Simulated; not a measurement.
## Run report: AlP, single-point calculation

AlP (P6₃mc, 4 atoms in the cell), computed with DFT, PBE, all-electron LAPW, scalar-relativistic, no spin polarisation.

It belongs to a series of runs on one base structure; here: wurtzite relaxed under pressure, LAPW.

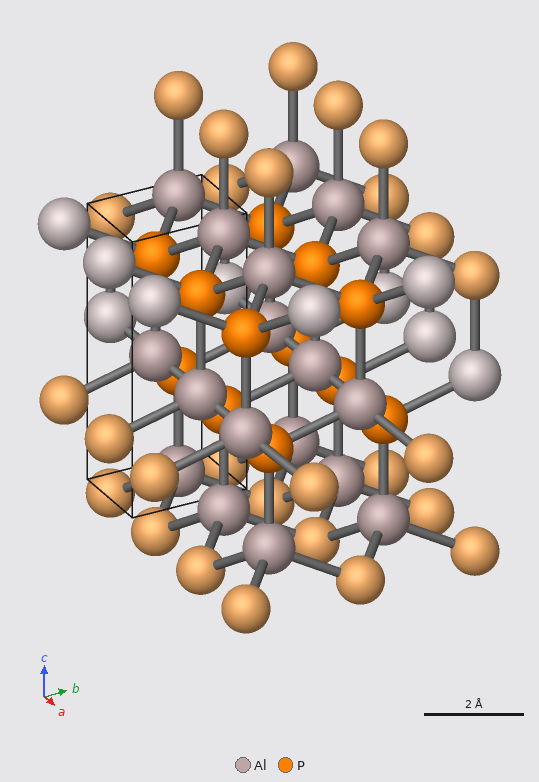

Figure 1. The structure as given in the input (ball-and-stick view of the cell of the calculation, repeated 3 × 2 × 1, seen slightly off an axis; neighbours outside the cell are drawn fainter). Near neighbours in the crystal (not all of them lie inside the picture): Al has 4 P at 2.08 Å; P has 4 Al at 2.08 Å.

## Input
```yaml
crystal:
  lattice:
    - [3.3330526835, 0.0, 0.0]
    - [-1.6665263418, 2.8865082961, 0.0]
    - [0.0, 0.0, 5.7575986455]
  atoms:
    - { symbol: Al, position: [0.3333333333, 0.6666666667, 0.0075739075] }
    - { symbol: Al, position: [0.6666666667, 0.3333333333, 0.5075739075] }
    - { symbol: P, position: [0.3333333333, 0.6666666667, 0.3684260925] }
    - { symbol: P, position: [0.6666666667, 0.3333333333, 0.8684260925] }
kpoints:
  mp_grid: { grid: [11, 11, 6] }
scf:
  occupations: { method: fermi_dirac, width: 0.08 }
hamiltonian:
  xc: pbe
  pseudopotentials: { kind: all_electron, lapw: { basis_error: 0.0005 } }
output:
  forces: true
  stress: true
  eigenvalues: true
  populations: true
```

Command:
```bash
dft run input.yaml --threads 1 --pin off --max-ram 3584MiB --backend cpu --events-out ev --progress --plain --runs-dir out
```

## What the program printed
```
Al: projections on atomic orbitals take those of the free atom 1s2 2s2 2p6 3s2 3p1, of charge +0.00 (hamiltonian.pseudopotentials.projection_atoms)
P: projections on atomic orbitals take those of the free atom 1s2 2s2 2p6 3s2 3p3, of charge +0.00 (hamiltonian.pseudopotentials.projection_atoms)
LAPW: plane waves up to 9.495 Å⁻¹, error target 5.0e-4 eV per atom; small_component_spin mean_spin; Al in spheres of 1.057 Å, 11 of its electrons in bands, Dirac shells []; P in spheres of 1.021 Å, 13 of its electrons in bands, Dirac shells [] (how accurate: hamiltonian.pseudopotentials.lapw.basis_error, Limitations)
Engine: dft, aarch64-unknown-linux-gnu
Pseudopotentials: kind: all_electron
Pseudopotential: Al, LAPW, valence charge 11, lapw/all_electron/scalar/gaussian/Al, Koelling and Harmon's equation, gaussian nucleus
Pseudopotential: P, LAPW, valence charge 13, lapw/all_electron/scalar/gaussian/P, Koelling and Harmon's equation, gaussian nucleus
Functional definition: PBE
  parameter kappa = 0.804
  parameter beta = 0.06672455060314922
  exchange = pbe_x(kappa = kappa, mu = beta*pi^2/3)
  correlation = pbe_c(beta = beta)
Crystal: 4 atoms, lattice volume = 55.393 Å³
Basis set: ecut = 343.51699712219676 eV, 761 PW (Γ), exchange–correlation at level 2
Bands: 29, of which v1, the nominal top of the filled ones, is band 24 counted from 1 (23 counted from 0)
Symmetry: 12 space group operations
Space group: P63mc (ITA 186), of the structure as read, at distance tolerance 3.8e-5 Å
k-points: 64 of 726 (time reversal used)
Non-local potential: Al, projectors of the file, none
Non-local potential: P, projectors of the file, none
Initial density: superposition of atomic densities (chi_scale 0.1, normalization cell, long waves kept (reshape's long-wave potential 0.00 eV rms))
Initial wavefunctions: plane waves of lowest kinetic energy (no species holds an atomic orbital)
Functional: x = pbe(κ = 0.804, μ = 0.2195149727645171), c = pbe(β = 0.06672455060314922)
iter 1 solved again at ethr=6.70e-3 eV; its pass at ethr=1.00e-1 eV (dr2=3.22e0 eV) is discarded
SCF iter   1: F=—  HF=-31831.782195 eV  |F-HF|=—  |Δ(HF+E_count)|=         —  Δρ=6.78e-2  dr2=3.22e0  ethr=6.70e-3  ⟨swp⟩=2.0  Hψ=12928  notcnv=0
preconditioner: auto → Resta (q_TF=auto, 2.664 Å⁻¹)  ε∞=4.5  [insulator: Δε(μ)=1.468 eV  Ē_g=10.651 eV  σ=0.080 eV  W_gap=1.00  n_scr=22 (ndim 8)  ℏωp=20.0 eV  f_vac=0.000  D(μ)=0.00/eV (n_scr^D=0)  ε∞_Penn≈4.5]
SCF iter   2: F=—  HF=-31831.019136 eV  |F-HF|=—  |Δ(HF+E_count)|=   7.63e-1  Δρ=3.80e-2  dr2=1.03e0  ethr=6.70e-3  ⟨swp⟩=2.0  Hψ=5120  notcnv=0
iter 3 solved again at ethr=8.83e-5 eV; its pass at ethr=2.15e-3 eV (dr2=4.24e-2 eV) is discarded
SCF iter   3: F=—  HF=-31830.743679 eV  |F-HF|=—  |Δ(HF+E_count)|=   2.75e-1  Δρ=7.04e-3  dr2=4.19e-2  ethr=8.83e-5  ⟨swp⟩=2.0  Hψ=9075  notcnv=0
SCF iter   4: F=—  HF=-31830.743653 eV  |F-HF|=—  |Δ(HF+E_count)|=         —  Δρ=1.59e-3  dr2=1.36e-3  ethr=8.72e-5  ⟨swp⟩=2.1  Hψ=5071  notcnv=0
the basis was enlarged: its passes take 1.2 MiB over the memory plan, 1 of 1 planned eigensolver slots
SCF iter   5: F=—  HF=-31830.744100 eV  |F-HF|=—  |Δ(HF+E_count)|=   4.47e-4  Δρ=5.50e-4  dr2=1.56e-4  ethr=2.82e-6  ⟨swp⟩=3.0  Hψ=5116  notcnv=0
SCF iter   6: F=—  HF=-31830.744283 eV  |F-HF|=—  |Δ(HF+E_count)|=   1.83e-4  Δρ=9.17e-5  dr2=5.34e-6  ethr=3.25e-7  ⟨swp⟩=3.0  Hψ=5279  notcnv=0
SCF iter   7: F=—  HF=-31830.744282 eV  |F-HF|=—  |Δ(HF+E_count)|=   1.32e-6  Δρ=3.49e-5  dr2=6.26e-7  ethr=1.11e-8  ⟨swp⟩=3.0  Hψ=5302  notcnv=0
SCF iter   8: F=-31830.744283 eV  HF=-31830.744283 eV  |F-HF|=4.75e-8  |Δ(HF+E_count)|=   9.44e-7  Δρ=9.20e-6  dr2=3.82e-8  ethr=1.30e-9  ⟨swp⟩=3.0  Hψ=5255  notcnv=0
SCF 1 converged in 8 iterations: F = -31830.744283 eV  dr2 = 3.82e-8
SCF converged after 8 iterations
Free energy (F): -31830.744283 eV
Harris-Foulkes:  -31830.744283 eV  (|F-HF|=4.75e-8)
Internal energy: -31830.743627 eV  (E = F + TS)
E sigma→0 (E₀):  -31830.743955 eV
Entropy (-TS):   -0.000656 eV (-0.164 meV/atom)
Fermi energy:    12.016612 eV
--- Per-component energies (eV) ---
  E_band       = -2779.711812
  E_kinetic    = 32001.162840
  E_xc         = -2292.793799
  E_electrostatic = -61539.112667  (all electrons and nuclei)
  E_smearing   = -0.000656  (= −TS)
  E_closure    = 0.000000  (closes the sum)
  E_atoms      = -31814.814375  (free atoms, spherical and without spin; not in F)
  Σ components = -31830.744283   (vs F -31830.744283, Δ=0.00e0)
  Basis errors (estimates in eV, not in F): energy 2.3e-4 per atom: plane waves 2.2e-4 (1.3e-4 summed), levels above the bands 9.7e-29, relativity 9.8e-9, radial functions 1.7e-5, core shells 4.2e-13; eigenvalues (radial functions only) 7.1e-7; not estimated: angular momenta, meshes, grids; target (lapw.basis_error) 5.0e-4; muffin-tin radii Al 1.057 Å, P 1.021 Å
--- Forces (eV/Å), atoms counted from 1 ---
  atom   1  Al     0.00000000    -0.00000000    -0.00423268
  atom   2  Al    -0.00000000     0.00000000    -0.00423268
  atom   3  P      0.00000000    -0.00000000     0.00422543
  atom   4  P     -0.00000000     0.00000000     0.00422543
  max |Σ_I F_I| component: 1.45e-5 eV/Å
--- Stress (GPa, compression-positive) ---
       75.510352       0.000000      -0.000000
        0.000000      75.510352       0.000000
       -0.000000       0.000000      75.446457
  P = ⅓ Tr σ = 75.4891 GPa (754.891 kbar)
--- Band table (eV; the first three rows and the last of 64) ---
  k-point 0: bands = ["-155.0908", "-155.0908", "-105.5335", "-105.5334", "-105.5152", "-105.5152", "-105.5152", "-105.5152", "-90.4999", "-90.4997", "-51.9523", "-51.9504", "-51.9504", "-51.9500", "-51.9500", "-51.9497", "-2.8816", "-0.3203", "3.4260", "10.6790", "10.6790", "10.7134", "11.7817", "11.7817", "15.6113", "15.6320", "16.3312", "16.3312", "18.0465"]
  k-point 1: bands = ["-155.0908", "-155.0908", "-105.5335", "-105.5334", "-105.5152", "-105.5152", "-105.5152", "-105.5152", "-90.4999", "-90.4997", "-51.9521", "-51.9504", "-51.9504", "-51.9501", "-51.9501", "-51.9499", "-2.7758", "-0.6515", "3.9482", "9.9652", "10.7412", "10.7412", "11.6942", "11.6942", "15.7116", "16.0377", "16.3220", "16.3220", "17.7695"]
  k-point 2: bands = ["-155.0908", "-155.0908", "-105.5334", "-105.5334", "-105.5152", "-105.5152", "-105.5152", "-105.5152", "-90.4998", "-90.4997", "-51.9516", "-51.9503", "-51.9503", "-51.9503", "-51.9501", "-51.9501", "-2.4630", "-1.3144", "5.1761", "8.4158", "10.9185", "10.9185", "11.4662", "11.4662", "15.9312", "16.3770", "16.4154", "16.4154", "17.2197"]
  k-point 63: bands = ["-155.0908", "-155.0908", "-105.5334", "-105.5334", "-105.5152", "-105.5152", "-105.5152", "-105.5152", "-90.4996", "-90.4996", "-51.9529", "-51.9529", "-51.9521", "-51.9521", "-51.9504", "-51.9504", "0.9152", "0.9152", "4.6841", "4.6841", "6.3519", "6.3519", "9.4429", "9.4429", "14.4442", "14.4442", "15.7537", "15.7537", "19.0209"]
--- Löwdin populations: 4 sites ---
  site symbol       q [e]
     0     Al     12.5836
     1     Al     12.5836
     2      P     15.3431
     3      P     15.3431
  spilling = 0.002617 (of n_electrons = 56.000000)
```

## File populations.tsv
```
# site	symbol	l	j	q
# orbitals = lowdin
# n_electrons = 56.000000
# spilling = 0.002617
# projection_atom_Al: 1s2 2s2 2p6 3s2 3p1
# projection_atom_P: 1s2 2s2 2p6 3s2 3p3
0	Al	0_1S	-	1.999672
0	Al	0_2S	-	1.971465
0	Al	0_3S	-	0.735196
0	Al	1_2P	-	5.990292
0	Al	1_3P	-	1.887012
1	Al	0_1S	-	1.999672
1	Al	0_2S	-	1.971465
1	Al	0_3S	-	0.735196
1	Al	1_2P	-	5.990292
1	Al	1_3P	-	1.887012
2	P	0_1S	-	1.999584
2	P	0_2S	-	1.970714
2	P	0_3S	-	1.240515
2	P	1_2P	-	5.995133
2	P	1_3P	-	4.137151
3	P	0_1S	-	1.999584
3	P	0_2S	-	1.970714
3	P	0_3S	-	1.240515
3	P	1_2P	-	5.995133
3	P	1_3P	-	4.137151
```

## Summary

```tsv
quantity	value
outcome	converged
space group (tolerance 0.01 Å)	P6₃mc (186)
electrons in bands (core shells apart)	48
free energy	−31830.7443 eV
Fermi energy	12.017 eV
pressure	75.49 GPa
largest force (length of the vector)	0.004 eV/Å
hardware	1 thread of Arm Neoverse V1, 24 GiB of memory available, shared host
wall time	68 s
peak memory	0.47 GiB
```

## Remarks

The cell is under a pressure of 75 GPa at this level, so it is not at its equilibrium volume.
